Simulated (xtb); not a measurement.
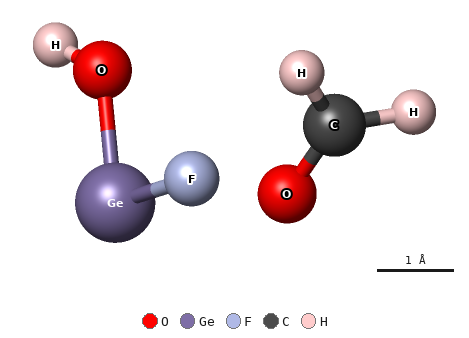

**Figure 1.** The input geometry (ball-and-stick view, seen at a tilt). Sticks mark near contacts.

## Run report: CH$_{3}$FGeO$_{2}$, molecular dynamics (part 1 of 3)

The run: molecular dynamics of CH$_{3}$FGeO$_{2}$. Method and program: GFN-FF (xtb 6.7.1).

The geometry was optimised with GFN2-xTB.

**Input (geo.gen)**
```
8 C
 O Ge F C H
   1  1      0.12972000      1.67150000      0.58650000
   2  2     -0.79333000      0.46302000      1.54305000
   3  3      0.70072000     -0.60776000      1.76036000
   4  4      0.08102000     -1.02811000     -1.08564000
   5  1     -0.99597000     -0.90625000     -0.57291000
   6  5     -0.22130000      2.53367000      0.38607000
   7  5      0.97477000     -0.52901000     -0.69227000
   8  5      0.21657000     -1.65418000     -1.98095000
```

**File xcontrol**
```
$md
   temp=200
   time=0.1
   step=0.5
   dump=4.0
   hmass=1
   shake=0
$end
```

Run on 1 thread of Arm Neoverse V1, 24 GiB of memory available, shared host.

Run as:
```bash
xtb geo.gen -c 0 --uhf 0 --gfnff --omd --input xcontrol -P 1 > out.txt
```

**What the program printed**
```
* xtb version 6.7.1
   ID    Z sym.   atoms
    1    8 O      1, 5
    2   32 Ge     2
    3    9 F      3
    4    6 C      4
    5    1 H      6-8

           -------------------------------------------------
          |                Calculation Setup                |
           -------------------------------------------------

          program call               : xtb geo.gen -c 0 --uhf 0 --gfnff --omd --input xcontrol -P 1
          coordinate file            : geo.gen
          omp threads                :                     1

molecular fragmentation (1/2 indicates fragments):
11122122
# atoms in fragment 1/2:     4     4
 fragment masses (1/2) :      108.63       30.03
CMA distance (Bohr)    :   5.064
constraining FC (au)   :  0.0500

          ==================== Thresholds ====================
          CN  :   150.00000
          rep :   500.00000
          disp:  2500.00000
          HB1 :   250.00000
          HB2 :   450.00000

          Pauling EN used:
          Z : 1  EN :  2.20
          Z : 6  EN :  2.55
          Z : 8  EN :  3.44
          Z : 9  EN :  3.98
          Z :32  EN :  2.01
          electric field strengths (au): 0.000

           -------------------------------------------------
          |           Force Field Initialization            |
           -------------------------------------------------

          distances ...
          ----------------------------------------
          generating topology and atomic info file ...
          pair mat ...
          computing topology distances matrix with Floyd-Warshall algo ...
          making topology EEQ charges ...
          #fragments for EEQ constrain: 2
          ----------------------------------------
          generating topology and atomic info file ...
          pair mat ...
          computing topology distances matrix with Floyd-Warshall algo ...
          making topology EEQ charges ...
          rings ...
          # BATM   2
          # H in HB   3

  atom   neighbors  erfCN metchar sp-hybrid imet pi  qest     coordinates
    1  O       2    1.91   0.00         3    0    0  -0.422    0.245135    3.158677    1.108324
    2  Ge      2    2.03   0.10         2    0    0   0.423   -1.499176    0.874981    2.915942
    3  F       1    0.96   0.00         0    0    0  -0.274    1.324169   -1.148500    3.326598
    4  C       3    2.78   0.00         2    0    1   0.094    0.153106   -1.942846   -2.051562
    5  O       1    1.11   0.00         2    0    1  -0.327   -1.882111   -1.712564   -1.082643
    6  H       1    0.98   0.00         0    0    0   0.272   -0.418196    4.787942    0.729567
    7  H       1    0.97   0.00         0    0    0   0.117    1.842048   -0.999684   -1.308201
    8  H       1    0.97   0.01         0    0    0   0.117    0.409258   -3.125947   -3.743453

          #atoms :   8
          #bonds :   6
          #angl  :   5
          #tors  :   2
          #nmol  :   2
          #optfrag :   2
           -------------------------------------------------
          |                   G F N - F F                   |
          |          A general generic force-field          |
          |                  Version 1.0.3                  |
           -------------------------------------------------
          Number of HB bonds (bound hydrogen)     11
          Number of HB bonds (unbound hydrogen)   7
          Number of XB bonds                      0

 E+G (total)                   0 d,  0 h,  0 min,  0.000 sec
 distance/D3 list               ...        0 min,  0.000 sec (  1.122%)
 non bonded repulsion           ...        0 min,  0.000 sec (  6.716%)
 dCN                            ...        0 min,  0.000 sec (  9.172%)
 EEQ energy and q               ...        0 min,  0.000 sec ( 12.299%)
 D3                             ...        0 min,  0.000 sec (  9.543%)
 EEQ gradient                   ...        0 min,  0.000 sec (  2.626%)
 bonds                          ...        0 min,  0.000 sec (  8.938%)
 bend and torsion               ...        0 min,  0.000 sec (  8.720%)
 bonded ATM                     ...        0 min,  0.000 sec (  2.143%)
 HB/XB (incl list setup)        ...        0 min,  0.000 sec ( 28.856%)

         :::::::::::::::::::::::::::::::::::::::::::::::::::::
         ::                     SUMMARY                     ::
         :::::::::::::::::::::::::::::::::::::::::::::::::::::
         :: total energy              -0.962209755205 Eh    ::
         :: gradient norm              0.084849214407 Eh/a0 ::
         ::.................................................::
         :: bond energy               -0.866947046853 Eh    ::
         :: angle energy               0.003867992721 Eh    ::
         :: torsion energy             0.000004710131 Eh    ::
         :: repulsion energy           0.063452332592 Eh    ::
         :: electrostat energy        -0.159605863326 Eh    ::
         :: dispersion energy         -0.003016048262 Eh    ::
         :: HB energy                 -0.000000505628 Eh    ::
         :: XB energy                  0.000000000000 Eh    ::
         :: bonded atm energy          0.000034673421 Eh    ::
         :: external energy            0.000000000000 Eh    ::
         :: add. restraining           0.000000000000 Eh    ::
         :: total charge              -0.000000000000 e     ::
         :::::::::::::::::::::::::::::::::::::::::::::::::::::

      -----------------------------------------------------------
     |                   =====================                   |
     |                        A N C O P T                        |
     |                   =====================                   |
     |               Approximate Normal Coordinate               |
     |                Rational Function Optimizer                |
      -----------------------------------------------------------

          ...................................................
          :                      SETUP                      :
          :.................................................:
          :   optimization level             loose          :
          :   max. optcycles                   200          :
          :   ANC micro-cycles                  20          :
          :   degrees of freedom                18          :
          :.................................................:
          :   RF solver                   davidson          :
          :   write xtbopt.log                true          :
          :   linear?                        false          :
          :   energy convergence         0.5000000E-04 Eh   :
          :   grad. convergence          0.4000000E-02 Eh/α :
          :   maximum RF displ.          1.0000000          :
          :   Hlow (freq-cutoff)         0.1000000E-01      :
          :   Hmax (freq-cutoff)         5.0000000          :
          :   S6 in model hess.         20.0000000          :
          ...................................................

generating ANC from exact Hessian ...
Using GFN-FF Lindh-Hessian
 Shifting diagonal of input Hessian by    1.0140251671331219E-002
 Lowest  eigenvalues of input Hessian
    0.010000    0.010090    0.000000    0.000000    0.000000    0.000000
    0.000000    0.000000    0.010237    0.010517    0.010937    0.011686
    0.056970    0.063601    0.084210    0.319871    0.408087    0.475163
 Highest eigenvalues
    0.625438    0.773245    0.995091    1.582639    1.870164    2.658821

........................................................................
.............................. CYCLE    1 ..............................
........................................................................
     iter. time                 ...        0 min,  0.000 sec
 * total energy  :    -0.9622098 Eh     change        0.0000000E+00 Eh
   gradient norm :     0.0848492 Eh/α   predicted     0.0000000E+00 (   0.00%)
   displ. norm   :     0.5088529 α      lambda       -0.1497553E-01
   maximum displ.:     0.3250251 α      in ANC's #1, #4, #6, ...

........................................................................
.............................. CYCLE    2 ..............................
........................................................................
     iter. time                 ...        0 min,  0.000 sec
 * total energy  :    -0.9717854 Eh     change       -0.9575626E-02 Eh
   gradient norm :     0.0544066 Eh/α   predicted    -0.9426586E-02 (  -1.56%)
   displ. norm   :     0.3942875 α      lambda       -0.1356290E-01
   maximum displ.:     0.2713284 α      in ANC's #6, #14, #10, ...

........................................................................
.............................. CYCLE    3 ..............................
........................................................................
     iter. time                 ...        0 min,  0.000 sec
 * total energy  :    -0.9752964 Eh     change       -0.3510985E-02 Eh
   gradient norm :     0.0481093 Eh/α   predicted    -0.7835720E-02 ( 123.18%)
   displ. norm   :     0.1687408 α      lambda       -0.3707241E-02
   maximum displ.:     0.1161487 α      in ANC's #4, #14, #1, ...

........................................................................
.............................. CYCLE    4 ..............................
........................................................................
     iter. time                 ...        0 min,  0.000 sec
 * total energy  :    -0.9772018 Eh     change       -0.1905392E-02 Eh
   gradient norm :     0.0159318 Eh/α   predicted    -0.1906399E-02 (   0.05%)
   displ. norm   :     0.0845788 α      lambda       -0.5210917E-03
   maximum displ.:     0.0458554 α      in ANC's #4, #1, #3, ...

........................................................................
.............................. CYCLE    5 ..............................
........................................................................
     iter. time                 ...        0 min,  0.000 sec
 * total energy  :    -0.9776371 Eh     change       -0.4352989E-03 Eh
   gradient norm :     0.0091564 Eh/α   predicted    -0.2624089E-03 ( -39.72%)
   displ. norm   :     0.2426414 α      lambda       -0.9804002E-03
   maximum displ.:     0.1727926 α      in ANC's #4, #5, #10, ...

........................................................................
.............................. CYCLE    6 ..............................
........................................................................
     iter. time                 ...        0 min,  0.000 sec
 * total energy  :    -0.9782355 Eh     change       -0.5984584E-03 Eh
   gradient norm :     0.0063281 Eh/α   predicted    -0.5190608E-03 ( -13.27%)
   displ. norm   :     0.0751373 α      lambda       -0.1629875E-03
   maximum displ.:     0.0403915 α      in ANC's #4, #5, #10, ...

........................................................................
.............................. CYCLE    7 ..............................
........................................................................
     iter. time                 ...        0 min,  0.000 sec
 * total energy  :    -0.9783331 Eh     change       -0.9762062E-04 Eh
   gradient norm :     0.0025013 Eh/α   predicted    -0.8195303E-04 ( -16.05%)
   displ. norm   :     0.1067346 α      lambda       -0.8320193E-04
   maximum displ.:     0.0764568 α      in ANC's #4, #5, #1, ...

........................................................................
.............................. CYCLE    8 ..............................
........................................................................
     iter. time                 ...        0 min,  0.000 sec
 * total energy  :    -0.9783798 Eh     change       -0.4666231E-04 Eh
   gradient norm :     0.0059556 Eh/α   predicted    -0.4207539E-04 (  -9.83%)
   displ. norm   :     0.0788335 α      lambda       -0.6627190E-04
   maximum displ.:     0.0586629 α      in ANC's #1, #4, #5, ...
```

Timing: the xtb run behind this (8 atoms in its input) took 0.03 s on one thread of Arm Neoverse V1. The machine was shared, so the time is rough.
